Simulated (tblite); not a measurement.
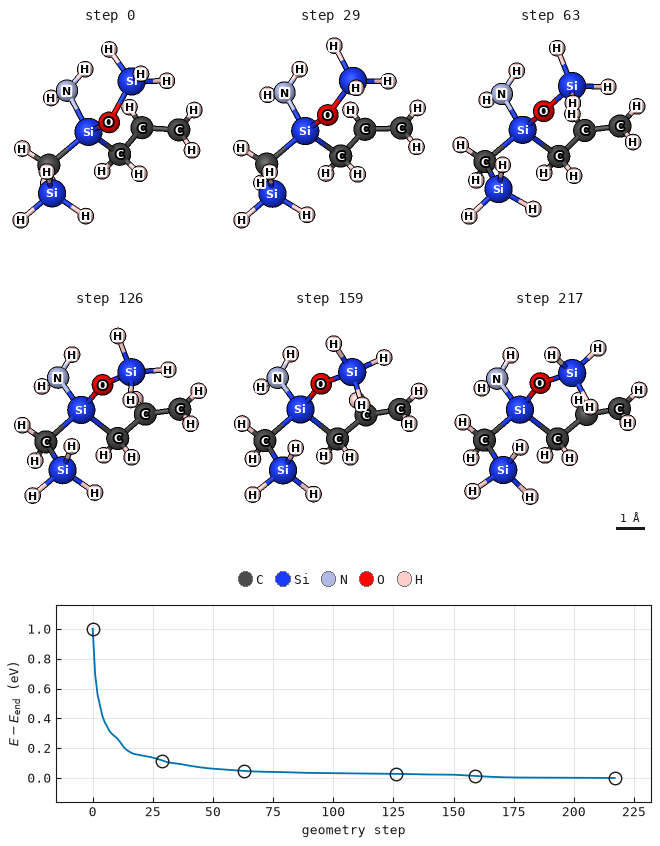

Frames of a relaxation of C4H15NOSi3, marked on the history of the run. A ball-and-stick model, seen from a free direction.

Theory: GFN2-xTB geometry optimisation, gas phase (tblite 0.8.0). 

Describe the path.

Answer. After 217 geometry steps the energy has fallen by 1.002 eV. The largest move after the best rigid fit is that of an H atom, 2.03 Å. By element the largest moves are H 2.03 Å, O 1.25 Å, N 0.92 Å, Si 0.61 Å, C 0.60 Å. Near-neighbour distances that change, for instance: Si–Si 2.852 → 3.158 Å, N–Si 1.814 → 1.728 Å, O–Si 1.705 → 1.625 Å, O–Si 1.688 → 1.616 Å. Bond angles that change, for instance: Si–O–Si 114.4° → 154.1°, Si–N–H 109.1° → 119.4°, O–Si–H 114.5° → 104.7°. Groups turn about O–Si by about 175°, O–Si by about 115°, C–Si by about 35°. From step 0 to 29: an H atom moves most (0.55 Å), energy −0.885 eV. From step 29 to 63: an H atom moves most (0.56 Å), energy −0.070 eV. From step 63 to 126: an H atom moves most (0.55 Å), energy −0.019 eV. From step 126 to 159: an H atom moves most (0.59 Å), energy −0.015 eV. From step 159 to 217: an H atom moves most (0.50 Å), energy −0.013 eV.

| step | E − E(0), eV |
| --- | --- |
| 0 | 0.0000 |
| 1 | -0.3041 |
| 2 | -0.4409 |
| 3 | -0.5135 |
| 4 | -0.5844 |
| 5 | -0.6282 |
| 6 | -0.6569 |
| 7 | -0.6882 |
| 8 | -0.7063 |
| 9 | -0.7203 |
| 10 | -0.7336 |
| 21 | -0.8528 |
| 32 | -0.8991 |
| 43 | -0.9258 |
| 54 | -0.9451 |
| 64 | -0.9558 |
| 75 | -0.9614 |
| 86 | -0.9661 |
| 97 | -0.9692 |
| 108 | -0.9710 |
| 119 | -0.9726 |
| 130 | -0.9754 |
| 141 | -0.9785 |
| 152 | -0.9815 |
| 163 | -0.9921 |
| 173 | -0.9981 |
| 184 | -0.9995 |
| 195 | -1.0004 |
| 206 | -1.0012 |
| 217 | -1.0017 |

Timing: the GFN2-xTB geometry optimisation behind this (24 atoms in its input) took 9.5 s of wall time on one thread of Intel Xeon at 2.5 GHz, with a peak memory of 0.19 GiB. The host was shared with other jobs.
